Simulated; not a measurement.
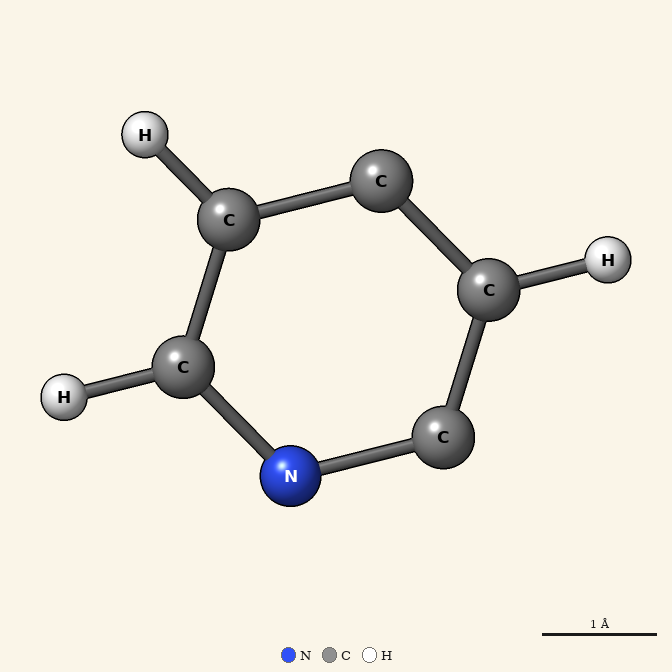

Charge 0, triplet. Geometry: a fixed input geometry, not necessarily a minimum. Basis: def2-SVP. Computed at fixed atoms with the program. R, U and RO name restricted, unrestricted and restricted open-shell orbitals; core potentials come with def2 and Stuttgart sets past Kr, some runs use density fitting (about 1 meV), and each entry rests on the lowest determinant that the runs found.

```xyz
9
charge 0, multiplicity 3
N     1.3900    0.0000    0.0000
C     0.6950    1.2038    0.0000
C    -0.6950    1.2038    0.0000
C    -1.3900    0.0000    0.0000
C    -0.6950   -1.2038    0.0000
C     0.6950   -1.2038    0.0000
H    -1.2375    2.1434    0.0000
H    -1.2375   -2.1434    0.0000
H     1.2375   -2.1434    0.0000
```

Give total energies (hartree) and ⟨S²⟩ of the determinant for RO-PBE0; RO-ωB97X; ROHF; U-PBE0; UHF.

| method | energy (Eh) | ⟨S²⟩ |
| --- | --- | --- |
| ROHF | -245.1820 | 2.00 |
| UHF | -245.2134 | 2.92 |
| RO-PBE0 | -246.4231 | 2.00 |
| U-PBE0 | -246.4267 | 2.04 |
| RO-ωB97X | -246.6381 | 2.00 |

The spin state was imposed, and no run here compares it with a lower spin, which may lie lower.
